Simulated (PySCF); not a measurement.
## Excited-state calculation of C$_{4}$H$_{5}$F$_{4}$N

C$_{4}$H$_{5}$F$_{4}$N, computed with TDDFT PBE0/def2-SVPD, vertical, gas phase, core orbitals frozen in the response (PySCF 2.14.0).

The geometry comes from this level: GFN2-xTB.

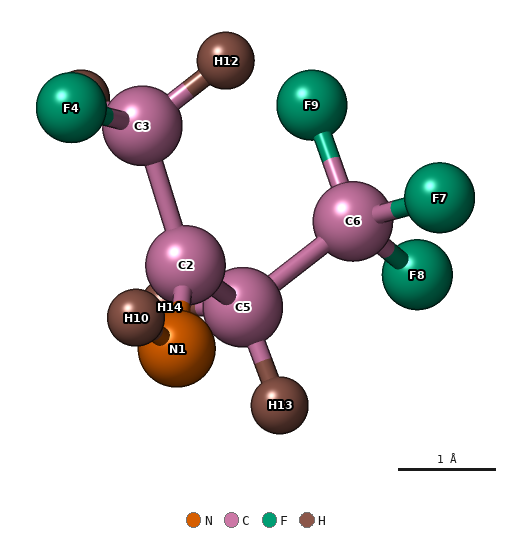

**Figure 1.** The input geometry (ball-and-stick view, seen at a tilt; atoms are numbered from 1 in the order of the input).

Key numbers:

```json
{"quantity": "outcome", "value": "converged"}
{"quantity": "total energy", "value": "−608.514758 hartree"}
{"quantity": "HOMO", "value": "−8.12 eV"}
{"quantity": "LUMO", "value": "−0.77 eV"}
{"quantity": "dipole moment", "value": "1.53 D"}
{"quantity": "mean polarisability", "value": "58.83 a.u."}
{"quantity": "lowest singlet excitation", "value": "5.32 eV"}
{"quantity": "hardware", "value": "1 CPU thread, shared host"}
{"quantity": "wall time", "value": "61 s"}
{"quantity": "peak memory", "value": "0.95 GiB"}
```

The input:
```
{"job": {"kind": "uv", "xc": "PBE0", "basis": "def2-SVPD", "nstates": 6, "ntriplets": 2}, "charge": 0, "multiplicity": 1}
N      0.406873     1.957380    -0.571989
C      0.420418     0.747075    -0.255743
C      1.362834     0.093668     0.732876
F      2.360810     0.968750     1.073388
C     -0.579567    -0.164701    -0.928261
C     -1.400233    -0.980839     0.052055
F     -1.897608    -0.245965     1.053851
F     -2.439286    -1.571313    -0.550313
F     -0.688302    -1.968001     0.626970
H      1.105906     2.538924    -0.115189
H      1.837743    -0.798032     0.310447
H      0.838211    -0.170112     1.658577
H     -1.260350     0.455956    -1.513832
H     -0.068125    -0.863264    -1.595002
```

The first line tells a small driver script what to run in PySCF; the rest is the geometry in Å.

Launch command:
```bash
OMP_NUM_THREADS=1 python <driver script> task.json out
```

Log:
```
coarse grid: 12856 points
cycle   1  E = -608.2641350943  dE =  1.327e+00  |g| = 9.664e-01  |ddm| = 5.542e+00
cycle   2  E = -608.0086592260  dE =  2.555e-01  |g| = 1.552e+00  |ddm| = 3.934e+00
cycle   3  E = -608.4302983498  dE = -4.216e-01  |g| = 1.670e-01  |ddm| = 3.069e+00
cycle   4  E = -608.4354856869  dE = -5.187e-03  |g| = 7.510e-02  |ddm| = 4.615e-01
cycle   5  E = -608.4366380325  dE = -1.152e-03  |g| = 1.587e-02  |ddm| = 2.219e-01
cycle   6  E = -608.4366877309  dE = -4.970e-05  |g| = 3.813e-03  |ddm| = 4.091e-02
cycle   7  E = -608.4366908380  dE = -3.107e-06  |g| = 7.731e-04  |ddm| = 9.494e-03
final grid: 129104 points
cycle   8  E = -608.5147422526  dE = -4.767e-05  |g| = 8.681e-03  |ddm| = 1.264e-01
cycle   9  E = -608.5147324264  dE =  9.826e-06  |g| = 1.168e-02  |ddm| = 4.054e-02
cycle  10  E = -608.5147577916  dE = -2.537e-05  |g| = 9.284e-04  |ddm| = 2.055e-02
cycle  11  E = -608.5147579573  dE = -1.657e-07  |g| = 2.073e-04  |ddm| = 1.825e-03
cycle  12  E = -608.5147579647  dE = -7.357e-09  |g| = 6.324e-05  |ddm| = 3.573e-04
cycle  13  E = -608.5147579652  dE = -5.944e-10  |g| = 2.153e-05  |ddm| = 8.518e-05
```

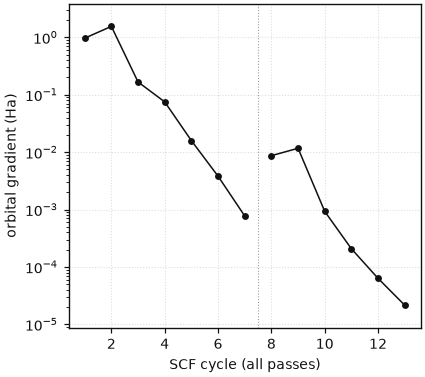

**Figure 2.** Convergence of the self-consistent field: orbital gradient against the SCF cycle. The dotted line marks the change from a coarse to the final integration grid. The first 7 cycles use a coarse grid, the final grid takes over at cycle 8, and the field converges after 13 cycles in all.

```
converged SCF energy = -608.5147579652

Static polarisability (au): isotropic 58.828, principal 48.496 59.671 68.317

Singlet excitations
state   eV       nm        f      main configurations
  1   5.3168    233.2   0.00220   H->L 0.99
  2   7.3647    168.3   0.02227   H->L+1 0.92
  3   7.9291    156.4   0.08588   H->L+2 0.57, H-1->L 0.30
  4   8.2040    151.1   0.09820   H-1->L 0.43, H->L+2 0.28, H-2->L 0.09
  5   8.4992    145.9   0.00406   H-3->L 0.60, H-2->L 0.31
  6   8.6557    143.2   0.00582   H->L+3 0.23, H-3->L 0.22, H->L+4 0.21

Triplet excitations (Tamm-Dancoff, eV): 4.4525 5.1874
```

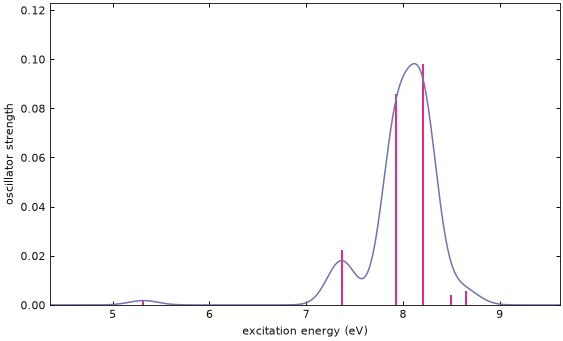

**Figure 3.** Computed excitations as sticks (degenerate states added up, dark ones marked on the axis), with a Gaussian envelope of 0.35 eV full width at half maximum, scaled to the tallest. Of the 6 states the lowest lies at 5.32 eV (f = 0.002); the strongest line is at 8.20 eV, or 151 nm (f = 0.098).

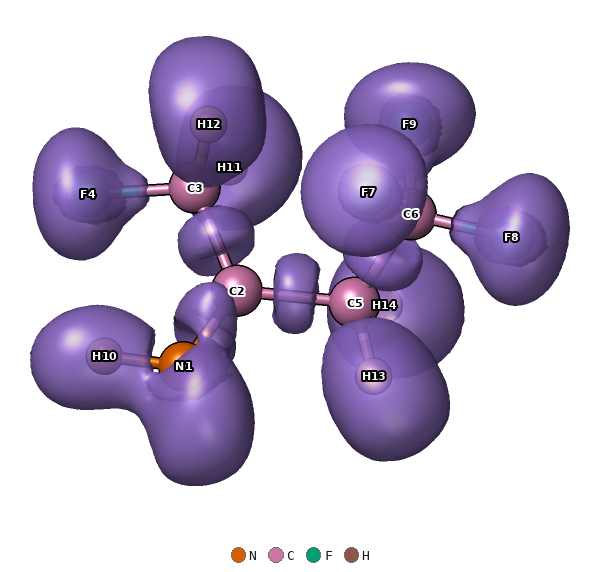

**Figure 4.** Isosurface of the electron localisation function at 0.75 (purple), seen at a tilt. Core shells and regions of very low density are left out. Along the contacts the grid gives the following. C–N (1.25 Å): the ELF peaks at about 0.90 between the atoms (a multiple bond by its length, whose ELF region spreads away from the axis).

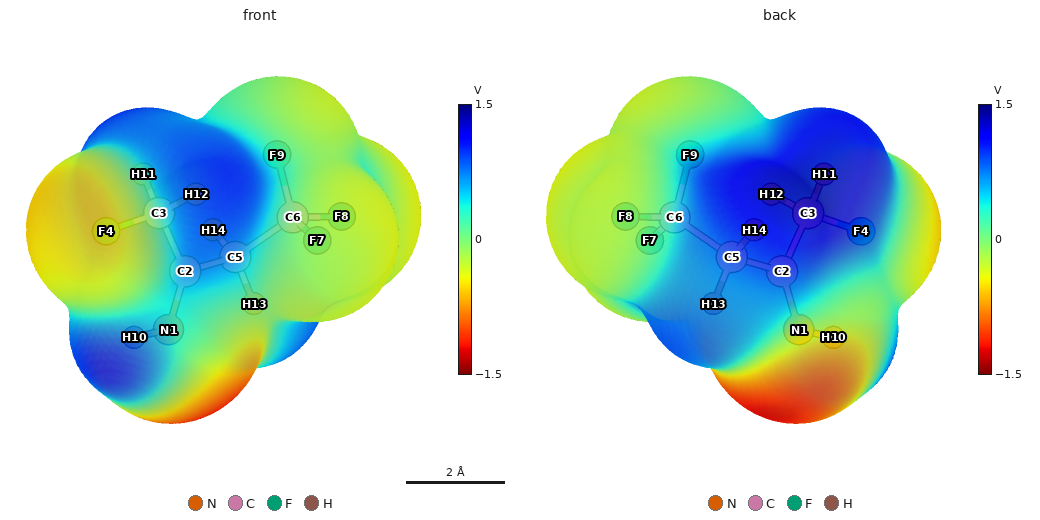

**Figure 5.** The molecular electrostatic potential painted on the density surface at 0.001 e/bohr³, seen at a tilt and from behind; red is negative and blue positive. Its dipole moment is 1.53 D.

Hardware: one thread of Arm Neoverse V1. The machine was shared with other jobs.
